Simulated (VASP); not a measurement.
**Workfunction calculation of Pd (part 1 of 2)**

The run: workfunction calculation of Pd (slab, 9 atoms in the cell). Method and program: Kohn-Sham DFT of a periodic cell, LDA, VASP PAW LDA potentials, recommended, no spin polarisation (VASP 6.6.1).

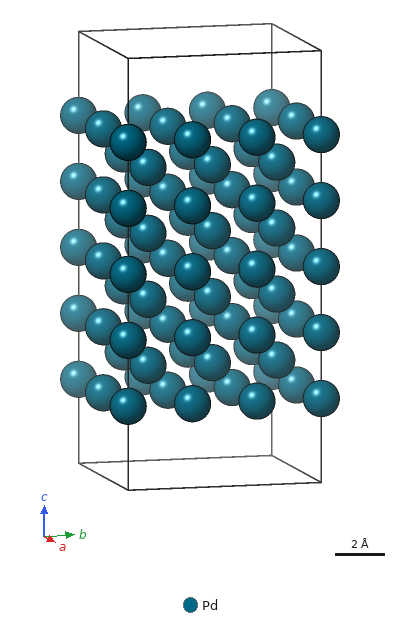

Fig. 1: The structure (spheres-only view of the 2 × 3 repeat of the cell, with the vacuum cut short, seen slightly off an axis).

**INCAR**
```
SYSTEM = Pd
PREC = Accurate
ENCUT = 520
EDIFF = 1E-6
ISMEAR = 0
SIGMA = 0.1
LREAL = .False.
LASPH = .True.
NELM = 100
ALGO = Normal
ISIF = 2
LWAVE = .False.
LCHARG = .True.
GGA = CA
LELF = .True.
LVHAR = .True.
LVACPOTAV = .True.
```

**KPOINTS**
```
regular mesh
0
Gamma
  12 8 1
  0 0 0
```

**POSCAR**
```
Pd
1.0
    3.8910000000      0.0000000000      0.0000000000
    0.0000000000      2.7513524856      0.0000000000
    0.0000000000      0.0000000000     25.0054099424
Pd
9
Direct
    0.0000000000      0.0000000000      0.2799394218
    0.5000000000      0.5000000000      0.3349545663
    0.0000000000      0.0000000000      0.3899697109
    0.5000000000      0.5000000000      0.4449848554
    0.0000000000      0.0000000000      0.5000000000
    0.5000000000      0.5000000000      0.5550151446
    0.0000000000      0.0000000000      0.6100302891
    0.5000000000      0.5000000000      0.6650454337
    0.0000000000      0.0000000000      0.7200605782
```

Machine: 1 thread of Intel Xeon (Granite Rapids), 64 GiB of memory available, shared host.

Launched with:
```bash
cat potpaw_LDA.64/Pd/POTCAR > POTCAR
mpirun -np 1 vasp_std > vasp.out
```

**OSZICAR**
```
N       E                     dE             d eps       ncg     rms          rms(c)
DAV:   1     0.605400763041E+03    0.60540E+03   -0.43499E+04  3780   0.150E+03
DAV:   2    -0.300020943257E+02   -0.63540E+03   -0.60554E+03  4252   0.330E+02
DAV:   3    -0.571839396821E+02   -0.27182E+02   -0.24836E+02  4484   0.636E+01
DAV:   4    -0.580946938103E+02   -0.91075E+00   -0.89252E+00  4394   0.115E+01
DAV:   5    -0.581242189609E+02   -0.29525E-01   -0.29507E-01  4764   0.204E+00    0.222E+01
DAV:   6    -0.555042139905E+02    0.26200E+01   -0.94156E+00  4076   0.162E+01    0.107E+01
DAV:   7    -0.574851629602E+02   -0.19809E+01   -0.11367E+01  4336   0.236E+01    0.138E+01
DAV:   8    -0.558920030974E+02    0.15932E+01   -0.48908E+00  4620   0.235E+01    0.741E+00
DAV:   9    -0.567477862832E+02   -0.85578E+00   -0.77002E+00  4626   0.222E+01    0.130E+01
DAV:  10    -0.556759193285E+02    0.10719E+01   -0.85244E+00  4292   0.135E+01    0.610E+00
DAV:  11    -0.552630363839E+02    0.41288E+00   -0.98969E-01  4180   0.792E+00    0.105E+00
DAV:  12    -0.552512434501E+02    0.11793E-01   -0.84795E-02  4086   0.166E+00    0.776E-01
DAV:  13    -0.552503717548E+02    0.87170E-03   -0.46462E-02  4284   0.135E+00    0.734E-01
DAV:  14    -0.552472874518E+02    0.30843E-02   -0.90293E-03  4160   0.628E-01    0.269E-01
DAV:  15    -0.552475332263E+02   -0.24577E-03   -0.24285E-03  4118   0.427E-01    0.311E-01
DAV:  16    -0.552469419140E+02    0.59131E-03   -0.35945E-03  4296   0.403E-01    0.114E-01
DAV:  17    -0.552469189556E+02    0.22958E-04   -0.29960E-04  4046   0.130E-01    0.398E-02
DAV:  18    -0.552471275182E+02   -0.20856E-03   -0.11427E-04  4054   0.566E-02    0.434E-02
DAV:  19    -0.552472164996E+02   -0.88981E-04   -0.29515E-05  4112   0.263E-02    0.311E-02
DAV:  20    -0.552473593812E+02   -0.14288E-03   -0.39430E-05  3900   0.176E-02    0.274E-02
DAV:  21    -0.552474241956E+02   -0.64814E-04   -0.32202E-05  4008   0.303E-02    0.789E-03
DAV:  22    -0.552474826562E+02   -0.58461E-04   -0.57159E-06  3154   0.125E-02    0.125E-02
DAV:  23    -0.552475632432E+02   -0.80587E-04   -0.72056E-06  3142   0.121E-02    0.396E-03
DAV:  24    -0.552475847416E+02   -0.21498E-04   -0.10527E-06  2496   0.454E-03    0.285E-03
DAV:  25    -0.552476065368E+02   -0.21795E-04   -0.10355E-06  2588   0.298E-03    0.214E-03
DAV:  26    -0.552476141372E+02   -0.76004E-05   -0.34441E-07  2326   0.134E-03    0.174E-03
DAV:  27    -0.552476160700E+02   -0.19328E-05   -0.11585E-07  2206   0.878E-04    0.117E-03
DAV:  28    -0.552476165056E+02   -0.43558E-06   -0.67943E-08  2160   0.112E-03
   1 F= -.55247617E+02 E0= -.55190094E+02  d E =-.115046E+00
```

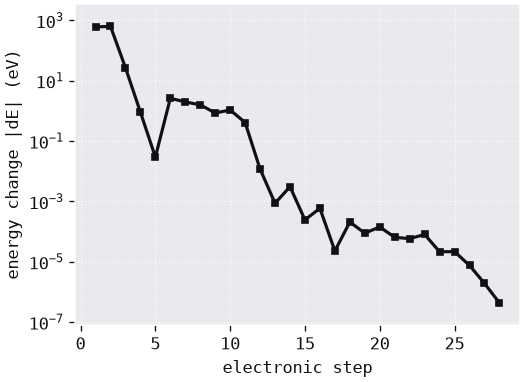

Fig. 2: Convergence of the self-consistent field: energy change |dE| against the electronic step. It takes 28 electronic steps. The density is held fixed in the first few steps, and dE rises again when its update begins.

**Parts of OUTCAR**
```
SYSTEM = Pd
   PREC = Accurate
   ENCUT = 520
   EDIFF = 1E-6
   ISMEAR = 0
   LREAL = .False.
   LASPH = .True.
   NELM = 100
   ISIF = 2
   GGA = CA

 ion  position               nearest neighbor table
   1  0.000  0.000  0.280-   2 2.75   2 2.75   2 2.75   2 2.75   3 2.75
   2  0.500  0.500  0.335-   1 2.75   1 2.75   1 2.75   1 2.75   4 2.75   3 2.75   3 2.75   3 2.75
                             3 2.75
   3  0.000  0.000  0.390-   4 2.75   4 2.75   4 2.75   4 2.75   1 2.75   5 2.75   2 2.75   2 2.75
                             2 2.75   2 2.75
   4  0.500  0.500  0.445-   3 2.75   3 2.75   3 2.75   3 2.75   2 2.75   5 2.75   5 2.75   5 2.75
                             5 2.75   6 2.75
   5  0.000  0.000  0.500-   3 2.75   7 2.75   6 2.75   4 2.75   4 2.75   6 2.75   4 2.75   6 2.75
                             4 2.75   6 2.75
   6  0.500  0.500  0.555-   7 2.75   7 2.75   7 2.75   7 2.75   8 2.75   5 2.75   5 2.75   5 2.75
                             5 2.75   4 2.75
   7  0.000  0.000  0.610-   6 2.75   6 2.75   6 2.75   6 2.75   9 2.75   5 2.75   8 2.75   8 2.75
                             8 2.75   8 2.75
   8  0.500  0.500  0.665-   9 2.75   9 2.75   9 2.75   9 2.75   6 2.75   7 2.75   7 2.75   7 2.75
                             7 2.75
   9  0.000  0.000  0.720-   8 2.75   8 2.75   8 2.75   8 2.75   7 2.75

  LATTYP: Found a simple orthorhombic cell.
 ALAT       =     2.7513524856
 B/A-ratio  =     1.4142135624
 C/A-ratio  =     9.0884065467

  Lattice vectors:

 A1 = (   0.0000000000,  -2.7513524856,   0.0000000000)
 A2 = (   3.8910000000,   0.0000000000,   0.0000000000)
 A3 = (   0.0000000000,   0.0000000000,  25.0054099424)

Analysis of symmetry for initial positions (statically):
=====================================================================
 Subroutine PRICEL returns:
 Original cell was already a primitive cell.

 Routine SETGRP: Setting up the symmetry group for a
 simple orthorhombic supercell.

 Subroutine GETGRP returns: Found  8 space group operations
 (whereof  8 operations were pure point group operations)
 out of a pool of  8 trial point group operations.

The static configuration has the point symmetry D_2h.

Analysis of symmetry for dynamics (positions and initial velocities):
=====================================================================
 Subroutine PRICEL returns:
 Original cell was already a primitive cell.

 Routine SETGRP: Setting up the symmetry group for a
 simple orthorhombic supercell.

 Subroutine GETGRP returns: Found  8 space group operations
 (whereof  8 operations were pure point group operations)
 out of a pool of  8 trial point group operations.

The dynamic configuration has the point symmetry D_2h.

 Subroutine INISYM returns: Found  8 space group operations
 (whereof  8 operations are pure point group operations),
 and found     1 'primitive' translations

----------------------------------------------------------------------------------------

                                     Primitive cell

  volume of cell :     267.6957

  direct lattice vectors                    reciprocal lattice vectors
     3.891000000  0.000000000  0.000000000     0.257003341  0.000000000  0.000000000
     0.000000000  2.751352486  0.000000000     0.000000000  0.363457610  0.000000000
     0.000000000  0.000000000 25.005409942     0.000000000  0.000000000  0.039991346

  length of vectors
     3.891000000  2.751352486 25.005409942     0.257003341  0.363457610  0.039991346

  position of ions in fractional coordinates (direct lattice)
     0.000000000  0.000000000  0.279939422
     0.500000000  0.500000000  0.334954566
     0.000000000  0.000000000  0.389969711
     0.500000000  0.500000000  0.444984855
     0.000000000  0.000000000  0.500000000
     0.500000000  0.500000000  0.555015145
     0.000000000  0.000000000  0.610030289
     0.500000000  0.500000000  0.665045434
     0.000000000  0.000000000  0.720060578

  ion indices of the primitive-cell ions
   primitive index   ion index
                 1           1
                 2           2
                 3           3
                 4           4
                 5           5
                 6           6
                 7           7
                 8           8
                 9           9

----------------------------------------------------------------------------------------

 KPOINTS: regular mesh

Automatic generation of k-mesh.
 Grid dimensions read from file:
 generate k-points for:   12    8    1

 Generating k-lattice:

  Cartesian coordinates                     Fractional coordinates (reciprocal lattice)
     0.021416945  0.000000000  0.000000000     0.083333333  0.000000000  0.000000000
     0.000000000  0.045432201  0.000000000     0.000000000  0.125000000  0.000000000
     0.000000000  0.000000000  0.039991346     0.000000000  0.000000000  1.000000000

  Length of vectors
     0.021416945  0.045432201  0.039991346

  Shift w.r.t. Gamma in fractional coordinates (k-lattice)
     0.000000000  0.000000000  0.000000000

 Subroutine IBZKPT returns following result:
 ===========================================

 Found     35 irreducible k-points:

 Following reciprocal coordinates:
            Coordinates               Weight
  0.000000  0.000000  0.000000      1.000000
  0.083333  0.000000  0.000000      2.000000
  0.166667  0.000000  0.000000      2.000000
  0.250000  0.000000  0.000000      2.000000
  0.333333  0.000000  0.000000      2.000000
  0.416667  0.000000  0.000000      2.000000
  0.500000  0.000000  0.000000      1.000000
  0.000000  0.125000  0.000000      2.000000
  0.083333  0.125000  0.000000      4.000000
  0.166667  0.125000  0.000000      4.000000
  0.250000  0.125000  0.000000      4.000000
  0.333333  0.125000  0.000000      4.000000
  0.416667  0.125000  0.000000      4.000000
  0.500000  0.125000  0.000000      2.000000
  0.000000  0.250000  0.000000      2.000000
  0.083333  0.250000  0.000000      4.000000
  0.166667  0.250000  0.000000      4.000000
  0.250000  0.250000  0.000000      4.000000
  0.333333  0.250000  0.000000      4.000000
  0.416667  0.250000  0.000000      4.000000
  0.500000  0.250000  0.000000      2.000000
  0.000000  0.375000  0.000000      2.000000
  0.083333  0.375000  0.000000      4.000000
  0.166667  0.375000  0.000000      4.000000
 [... further k-points ...]
   k-points           NKPTS =     35   k-points in BZ     NKDIM =     35   number of bands    NBANDS=     54
   number of dos      NEDOS =    301   number of ions     NIONS =      9
   total plane-waves  NPLWV = 115200
   dimension x,y,z NGX =    30 NGY =   20 NGZ =  192
   dimension x,y,z NGXF=    60 NGYF=   40 NGZF=  384
   ions per type =               9
   NGX,Y,Z   is equivalent  to a cutoff of  12.82, 12.08, 12.76 a.u.
   NGXF,Y,Z  is equivalent  to a cutoff of  25.64, 24.17, 25.53 a.u.
 SYSTEM =  Pd
   PREC   = accura    normal or accurate (medium, high low for compatibility)
   ISTART =      0    job   : 0-new  1-cont  2-samecut
   ICHARG =      2    charge: 1-file 2-atom 10-const
   ISPIN  =      1    spin polarized calculation?
   LNONCOLLINEAR =      F non collinear calculations
   LSORBIT =      F    spin-orbit coupling
   LASPH  =      T    aspherical Exc in radial PAW
   ENCUT  =  520.0 eV  38.22 Ry    6.18 a.u.   7.23  5.12 46.49*2*pi/ulx,y,z
   NELM   =    100;   NELMIN=  2; NELMDL= -5     # of ELM steps
   EDIFF  = 0.1E-05   stopping-criterion for ELM
   LREAL  =      F    real-space projection
   EDIFFG = 0.1E-04   stopping-criterion for IOM
   NSW    =      0    number of steps for IOM
   IBRION =     -1    ionic relax: 0-MD 1-quasi-New 2-CG
   NFREE  =      0    steps in history (QN), initial steepest desc. (CG)
   ISIF   =      2    stress and relaxation
   ISYM   =      2    0-nonsym 1-usesym 2-fastsym
   POTIM  = 0.5000    time-step for ionic-motion
   TEBEG  =    0.0;   TEEND  =   0.0 temperature during run
   PSTRESS=    0.0 pullay stress
   NELECT =      90.0000    total number of electrons
   NUPDOWN=      -1.0000    fix difference up-down
   EMIN   =  10.00;   EMAX   =-10.00  energy-range for DOS
   EFERMI =   0.00;   METHOD = LEGACY
   ISMEAR =     0;   SIGMA  =   0.10  broadening in eV -4-tet -1-fermi 0-gaus
   EFERMI_NEDOS =   21; number of points for ismear=-14 and -15
   IALGO  =     38    algorithm
   IMIX   =      4    mixing-type and parameters
     AMIX     =   0.40;   BMIX     =  1.00
     AMIX_MAG =   1.60;   BMIX_MAG =  1.00
  volume/ion in A,a.u.               =      29.74       200.72
  Fermi-wavevector in a.u.,A,eV,Ry     =   1.138348  2.151166 17.630933  1.295837
  Thomas-Fermi vector in A             =   2.275053
   LORBIT       =      0    0 simple, 1 ext, 2 COOP (PROOUT), +10 PAW based schemes
   GGA     = CA    functional components
   LHFCALC =     F    Hartree Fock is set to
   AEXX    =    0.0000 exact exchange contribution
   IVDW    =     0    specifies the selected vdW correction
   LEPSILON=     F    determine dielectric tensor
   LRPA    =     F    only Hartree local field effects (RPA)
 non-spin polarized calculation
 Gauss-broadening in eV      SIGMA  =   0.10
  energy-cutoff  :      520.00
  volume of cell :      267.70
 maximum number of plane-waves:      7266
 NGX is ok and might be reduce to    30
   NGX = 15   NGY = 11   NGZ = 93

 number of electron      90.0000037 magnetization

 Free energy of the ion-electron system (eV)
  ---------------------------------------------------
  ext. energy  EPLUGINS =         0.00000000
  ---------------------------------------------------
  free energy    TOTEN  =       -55.24761651 eV

  energy without entropy =      -55.13257080  energy(sigma->0) =      -55.19009365

 E-fermi :   2.1003     XC(G=0):  -7.5106     alpha+bet : -8.2717

 val. band max:        2.0983944891   @ k =   0.1667   0.1250   0.0000
 cond. band min:       2.1006216027   @ k =   0.1667   0.2500   0.0000
 fundamental gap:      0.0022271136
 Fermi energy:         2.1002627304
```

The VASP run behind this took 9.1 min of wall time on one MPI rank of Intel Xeon 6975P-C (Granite Rapids). The machine was shared with other jobs.
